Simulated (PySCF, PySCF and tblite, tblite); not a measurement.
# C5H7BOS: a path driven as rotation about a bond, and NMR exchange

How fast is rotation about a bond in C5H7BOS (`C#CB(O)SC1CC1`), and when do the exchanging lines merge?

Computed with tblite 0.8.0 (tight binding) and PySCF 2.14.0 (DFT, with response routines of our own); each step states its level. Atoms count from 0 throughout.

### Step 1. The molecule as given

15 atoms, charge 0, multiplicity 1; geometry from: force field or distance geometry start.

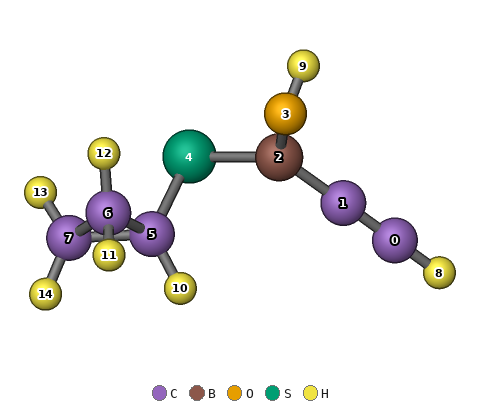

The starting geometry (carbon purple, boron brown, oxygen amber, sulfur teal, hydrogen yellow), atoms numbered.

### Step 2. GFN2-xTB relaxation, start minimum

What the job is given:

```
{"job": {"xc": "GFN2-xTB", "basis": "xTB", "kind": "relax"}, "charge": 0, "multiplicity": 1}
C      3.667400    -0.438500     0.230700
C      2.627300     0.064400    -0.169100
B      1.333600     0.685900    -0.652900
O      1.116400     2.138000    -0.552400
S     -0.030700    -0.404500    -1.372800
C     -0.823600    -0.670500     0.238800
C     -1.898000     0.344600     0.580900
C     -2.276500    -1.055400     0.145800
H      4.565200    -0.874100     0.576100
H      1.449900     2.498800    -1.394400
H     -0.269500    -1.123100     1.091800
H     -2.027400     0.521300     1.674400
H     -2.087500     1.128100    -0.169400
H     -2.702300    -1.107200    -0.887100
H     -2.648600    -1.699700     0.969100
```

Started as:

```sh
$ OMP_NUM_THREADS=1 python ens_run.py task.json out
```

This one command runs the whole study; its stages follow in the order run.

Output:

```text
step      E/eV     max force
  0    -618.37762    2.855
  1    -618.59734    3.599
  2    -618.59786    4.505
  3    -618.80664    0.743
  4    -618.83821    0.447
  5    -618.87858    0.650
  6    -618.90197    0.478
  7    -618.92340    0.379
  8    -618.93802    0.283
  9    -618.94818    0.290
 10    -618.95770    0.299
 11    -618.97142    0.373
 12    -618.99159    0.666
 13    -619.01952    0.994
 14    -619.07054    1.039
 15    -619.15551    1.323
 16    -619.18217    2.017
 17    -619.08876    3.102
 18    -619.31008    1.079
 19    -619.34624    0.566
 20    -619.39108    0.402
 21    -619.41106    0.367
 22    -619.42397    0.323
 23    -619.43289    0.286
 24    -619.44365    0.319
 25    -619.45436    0.384
 26    -619.46569    0.375
 27    -619.47270    0.244
 28    -619.47644    0.158
 29    -619.47880    0.152
 30    -619.48129    0.164
 31    -619.48391    0.159
 32    -619.48703    0.166
 33    -619.49015    0.202
 34    -619.49313    0.181
 35    -619.49609    0.140
 36    -619.49893    0.150
 37    -619.50123    0.116
 38    -619.50301    0.108
 39    -619.50460    0.107
 40    -619.50632    0.127
 41    -619.50815    0.132
 42    -619.50977    0.102
 43    -619.51117    0.111
 44    -619.51262    0.138
 45    -619.51432    0.140
 46    -619.51639    0.122
 47    -619.51893    0.155
 48    -619.52224    0.227
 49    -619.52688    0.242
 50    -619.53376    0.235
 51    -619.54002    0.712
 52    -619.55129    0.400
 53    -619.56070    0.316
 54    -619.57987    0.365
 55    -619.58757    0.326
 56    -619.60182    0.282
 57    -619.61121    0.246
 58    -619.61970    0.224
 59    -619.63243    0.270
 60    -619.64632    0.272
 61    -619.65921    0.293
 62    -619.66759    0.488
 63    -619.67275    0.490
 64    -619.67967    0.218
 65    -619.68493    0.196
 66    -619.69235    0.331
 67    -619.70049    0.207
 68    -619.70748    0.221
 69    -619.71139    0.243
 70    -619.71517    0.251
 71    -619.71875    0.159
 72    -619.72372    0.208
 73    -619.72828    0.179
 74    -619.73197    0.150
 75    -619.73470    0.146
 76    -619.73715    0.145
 77    -619.74079    0.168
 78    -619.74604    0.223
 79    -619.75117    0.175
 80    -619.75574    0.168
 81    -619.76052    0.182
 82    -619.76835    0.333
 83    -619.77547    0.356
 84    -619.78191    0.387
 85    -619.78717    0.257
 86    -619.79228    0.187
 87    -619.79700    0.199
 88    -619.80032    0.181
 89    -619.80245    0.167
 90    -619.80472    0.159
 91    -619.80714    0.136
 92    -619.80886    0.111
 93    -619.81018    0.096
 94    -619.81181    0.099
 95    -619.81336    0.142
 96    -619.81455    0.142
 97    -619.81572    0.117
 98    -619.81669    0.082
 99    -619.81748    0.081
100    -619.81807    0.078
101    -619.81862    0.081
102    -619.81923    0.058
103    -619.81984    0.063
104    -619.82034    0.044
105    -619.82062    0.042
106    -619.82081    0.049
107    -619.82101    0.037
108    -619.82118    0.029
109    -619.82128    0.031
110    -619.82134    0.030
111    -619.82140    0.026
112    -619.82149    0.027
113    -619.82160    0.024
114    -619.82168    0.021
115    -619.82172    0.017
116    -619.82176    0.017
117    -619.82179    0.015
118    -619.82182    0.012
119    -619.82184    0.010
120    -619.82185    0.009
121    -619.82186    0.008
122    -619.82187    0.007
123    -619.82188    0.007
124    -619.82188    0.007
125    -619.82189    0.006
126    -619.82190    0.009
127    -619.82192    0.012
128    -619.82194    0.014
129    -619.82198    0.019
130    -619.82204    0.019
131    -619.82210    0.023
132    -619.82217    0.030
133    -619.82223    0.028
134    -619.82228    0.018
135    -619.82234    0.024
136    -619.82241    0.030
137    -619.82251    0.036
138    -619.82266    0.036
139    -619.82286    0.039
140    -619.82309    0.059
141    -619.82335    0.080
142    -619.82375    0.093
143    -619.82445    0.091
144    -619.82536    0.154
145    -619.81515    0.522
146    -619.82700    0.116
147    -619.82785    0.114
148    -619.82982    0.112
149    -619.83045    0.065
150    -619.83161    0.063
151    -619.83253    0.102
152    -619.83345    0.103
153    -619.83437    0.097
154    -619.83510    0.275
155    -619.83531    0.202
156    -619.83645    0.150
157    -619.83706    0.065
158    -619.83768    0.091
159    -619.83813    0.070
160    -619.83853    0.035
161    -619.83867    0.024
162    -619.83876    0.022
163    -619.83878    0.012
164    -619.83880    0.015
165    -619.83881    0.009
166    -619.83883    0.007
167    -619.83884    0.009
168    -619.83884    0.005
169    -619.83885    0.003
170    -619.83885    0.003
171    -619.83885    0.002
```

Gain 1.461 eV; displacement 1.24 Å root mean square.

### Step 3. Relaxed scan, rotation

What the job is given:

```
{"job": {"xc": "GFN2-xTB", "basis": "xTB", "coordinate": [["t", [1, 2, 3, 9], 0.5], ["t", [4, 2, 3, 9], 0.5]], "kind": "drive"}, "charge": 0, "multiplicity": 1}
C      2.450723    -0.046042     1.178028
C      1.980722     0.455638     0.190817
B      1.330927     1.047176    -1.047412
O      1.977344     1.965753    -1.771212
S     -0.337263     0.479933    -1.529386
C     -0.720928    -0.724598    -0.241805
C     -1.241626    -0.247635     1.076662
C     -2.155608    -0.943251     0.114861
H      2.877719    -0.473440     2.038646
H      1.538337     2.316451    -2.545896
H     -0.047106    -1.569270    -0.268301
H     -0.920725    -0.769664     1.965157
H     -1.365069     0.815594     1.215112
H     -2.894426    -0.348483    -0.399811
H     -2.477435    -1.950175     0.333985
```

Output:

```text
point  coordinate     E/eV
  0    104.600     -619.81169
  1    119.200     -619.73650
  2    134.000     -619.62840
  3    149.100     -619.51290
  4    164.500     -619.42241
  5    180.000     -619.38506
  6    195.500     -619.40848
  7    210.800     -619.48409
  8    225.900     -619.57980
  9    240.700     -619.67019
 10    255.400     -619.73123
 11    270.100     -619.75280
```

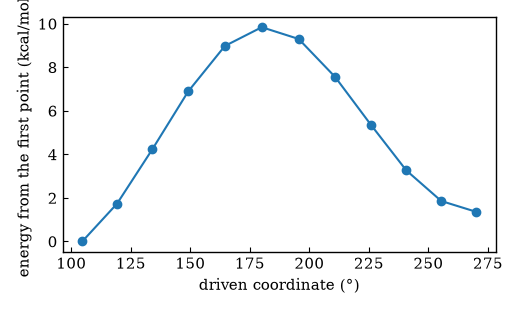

Energy along the scan.

### Step 4. Nudged elastic band, leg 1

Changed since step 3:

```diff
@@ -1,2 +1,2 @@
-{"job": {"xc": "GFN2-xTB", "basis": "xTB", "coordinate": [["t", [1, 2, 3, 9], 0.5], ["t", [4, 2, 3, 9], 0.5]], "kind": "drive"}, "charge": 0, "multiplicity": 1}
+{"job": {"xc": "GFN2-xTB", "basis": "xTB", "kind": "neb"}, "charge": 0, "multiplicity": 1}
 C      2.450723    -0.046042     1.178028
```

Output:

```text
image   E - E0 / eV
  0       0.0000
  1       0.0607
  2       0.2953
  3       0.4547
  4       0.2515
  5       0.1064
  6       0.0848
```

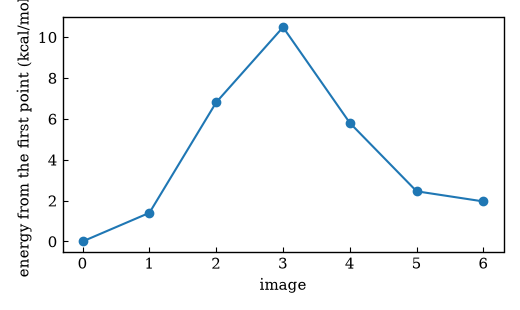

Energy along the band.

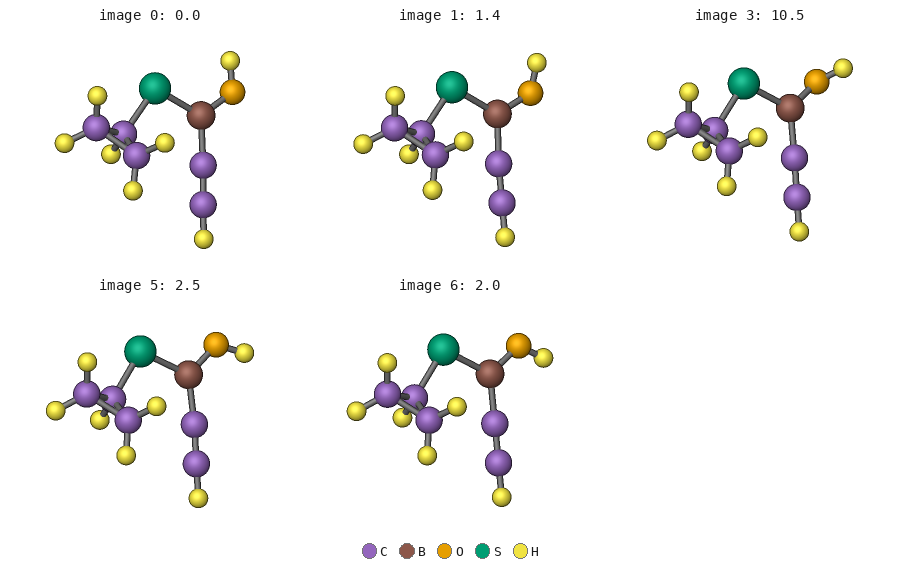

Images along the band, with energies in kcal/mol.

### Step 5. Saddle search, leg 1

What the job is given:

```
{"job": {"xc": "GFN2-xTB", "basis": "xTB", "kind": "saddle"}, "charge": 0, "multiplicity": 1}
C      2.429904     0.019311     1.095692
C      1.935671     0.450780     0.085969
B      1.286268     0.965557    -1.193185
O      1.909037     1.759084    -2.087193
S     -0.380819     0.366028    -1.597742
C     -0.744124    -0.779987    -0.244488
C     -1.251212    -0.248222     1.058904
C     -2.177081    -0.976045     0.133520
H      2.862995    -0.351088     1.980361
H      1.917655     2.706442    -2.104002
H     -0.074995    -1.628567    -0.241366
H     -0.926716    -0.738430     1.964507
H     -1.368188     0.820191     1.155183
H     -2.911384    -0.395497    -0.402766
H     -2.507009    -1.969557     0.396606
```

Output:

```text
step      E/eV     max force
  0    -619.38419   0.0444
  1    -619.38535   0.0408
  2    -619.38548   0.0094
  3    -619.38551   0.0017
lowest wavenumbers (cm-1): -675.6 33.8 63.9 92.8 147.1 190.1
```

Point group C1; 1 imaginary mode, 676i cm⁻¹, carried by H9, O3. Steps downhill from it reached both ends.

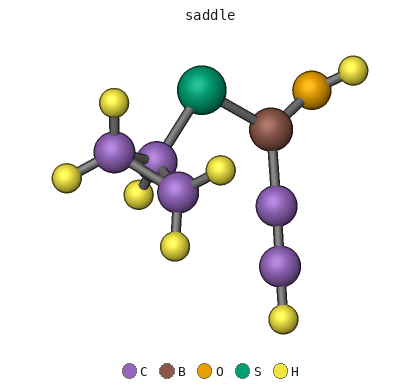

The saddle point.

### Step 6. Shieldings, start: PBE/pcSseg-1 in acetone

What the job is given:

```
{"job": {"kind": "nmr", "xc": "PBE", "basis": "pcSseg-1", "solvent": "acetone", "pop": false}, "charge": 0, "multiplicity": 1}
C      2.450723    -0.046042     1.178028
C      1.980722     0.455638     0.190817
B      1.330927     1.047176    -1.047412
O      1.977344     1.965753    -1.771212
S     -0.337263     0.479933    -1.529386
C     -0.720928    -0.724598    -0.241805
C     -1.241626    -0.247635     1.076662
C     -2.155608    -0.943251     0.114861
H      2.877719    -0.473440     2.038646
H      1.538337     2.316451    -2.545896
H     -0.047106    -1.569270    -0.268301
H     -0.920725    -0.769664     1.965157
H     -1.365069     0.815594     1.215112
H     -2.894426    -0.348483    -0.399811
H     -2.477435    -1.950175     0.333985
```

Output:

```text
coarse grid: 13568 points
cycle   1  E = -692.1809317229  dE =  1.017e+00  |g| = 8.587e-01  |ddm| = 3.725e+00
cycle   2  E = -691.7630593419  dE =  4.179e-01  |g| = 1.646e+00  |ddm| = 2.040e+00
cycle   3  E = -692.3129887187  dE = -5.499e-01  |g| = 3.154e-01  |ddm| = 1.561e+00
cycle   4  E = -692.3348453588  dE = -2.186e-02  |g| = 9.507e-02  |ddm| = 3.145e-01
cycle   5  E = -692.3351480491  dE = -3.027e-04  |g| = 8.830e-02  |ddm| = 1.225e-01
cycle   6  E = -692.3371087463  dE = -1.961e-03  |g| = 1.799e-02  |ddm| = 6.681e-02
cycle   7  E = -692.3371824125  dE = -7.367e-05  |g| = 5.190e-03  |ddm| = 2.042e-02
cycle   8  E = -692.3371884135  dE = -6.001e-06  |g| = 1.535e-03  |ddm| = 5.695e-03
final grid: 127808 points
cycle   9  E = -692.4173815100  dE = -4.712e-05  |g| = 1.524e-02  |ddm| = 4.867e-02
cycle  10  E = -692.4172689136  dE =  1.126e-04  |g| = 2.711e-02  |ddm| = 3.624e-02
cycle  11  E = -692.4174349116  dE = -1.660e-04  |g| = 3.080e-03  |ddm| = 2.381e-02
cycle  12  E = -692.4174367719  dE = -1.860e-06  |g| = 7.363e-04  |ddm| = 2.918e-03
cycle  13  E = -692.4174368689  dE = -9.697e-08  |g| = 4.045e-04  |ddm| = 8.676e-04
cycle  14  E = -692.4174369074  dE = -3.853e-08  |g| = 1.195e-04  |ddm| = 3.297e-04
cycle  15  E = -692.4174369111  dE = -3.643e-09  |g| = 2.091e-05  |ddm| = 1.142e-04
cycle  16  E = -692.4174369111  dE = -8.822e-11  |g| = 8.944e-06  |ddm| = 2.411e-05
converged SCF energy = -692.4174369111

GIAO shielding tensors (ppm)
atom      isotropic    diamagn.    paramagn.     s11        s22        s33       span
  0 C       75.056     258.956    -183.900      7.841     14.132    203.194    195.353
  1 C       92.211     257.670    -165.459     -9.103      2.220    283.518    292.621
  2 B       60.508     195.068    -134.559     21.023     67.244     93.258     72.235
  3 O      155.176     380.114    -224.938      0.197    164.372    300.958    300.761
  4 S      402.188    1059.971    -657.783    273.012    454.049    479.503    206.491
  5 C      160.457     252.403     -91.946    124.636    147.659    209.076     84.440
  6 C      168.557     251.700     -83.143    128.637    171.230    205.803     77.165
  7 C      173.113     256.015     -82.902    142.034    173.839    203.465     61.431
  8 H       28.412      33.920      -5.508     23.982     24.867     36.386     12.403
  9 H       25.249      28.967      -3.718     20.225     23.645     31.876     11.651
 10 H       29.140      33.186      -4.047     22.658     27.234     37.527     14.869
 11 H       30.398      31.964      -1.566     25.407     26.293     39.496     14.089
 12 H       31.185      32.085      -0.899     26.752     28.599     38.205     11.453
 13 H       30.919      31.779      -0.860     24.898     28.787     39.071     14.173
 14 H       30.546      30.665      -0.118     24.755     26.454     40.430     15.675
```

Wall time 16 s (1 thread of Arm Neoverse V2, shared host); peak memory 0.74 GiB.

Key values: HOMO -5.98 eV, LUMO -1.85 eV; dipole 1.41 D.

(Part 1 of 2 ends here.)
